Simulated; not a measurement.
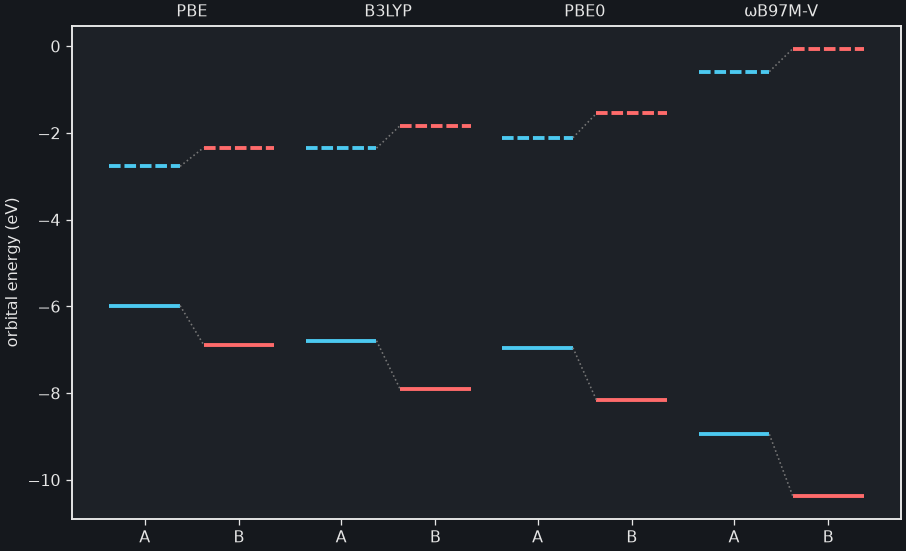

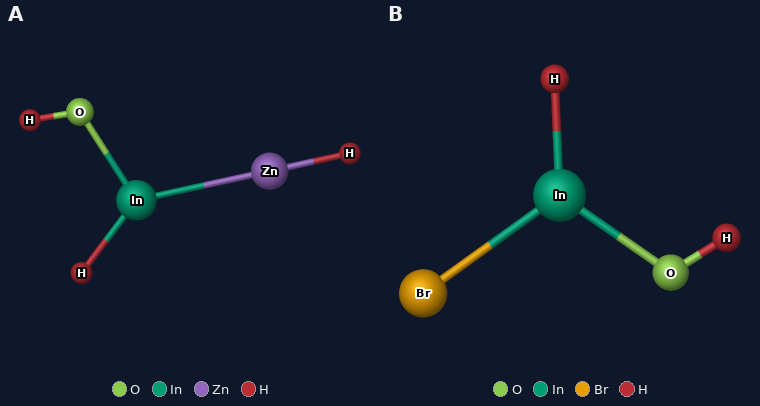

One change: A, ZnInH₃O (SMILES [OH][InH][ZnH]), becomes B, InH₂OBr (SMILES [OH][InH][Br]). ZnH on In is replaced by Br. HOMO (solid) and LUMO (dashed) computed in def2-TZVPP at PBE0-D4/def2-TZVP geometries, both minima by their frequencies, gas phase.

**What does the change do to HOMO and LUMO?**

PBE: the HOMO falls by 0.90 eV, the LUMO rises by 0.43 eV, and the separation goes from 3.21 to 4.55 eV. B3LYP: the HOMO falls by 1.11 eV, the LUMO rises by 0.52 eV, and the separation goes from 4.44 to 6.07 eV. PBE0: the HOMO falls by 1.21 eV, the LUMO rises by 0.56 eV, and the separation goes from 4.84 to 6.62 eV. ωB97M-V: the HOMO falls by 1.43 eV, the LUMO rises by 0.53 eV, and the separation goes from 8.36 to 10.33 eV.

**Do the functionals agree on the effect?**

They agree on the direction for both levels; the HOMO shift lies between −1.43 and −0.90 eV and the LUMO shift between 0.43 and 0.56 eV, while the separations themselves differ by up to 5.8 eV between functionals.

Known limits of this run: core potentials past krypton; spin-orbit coupling is left out, and with In it can shift these values.
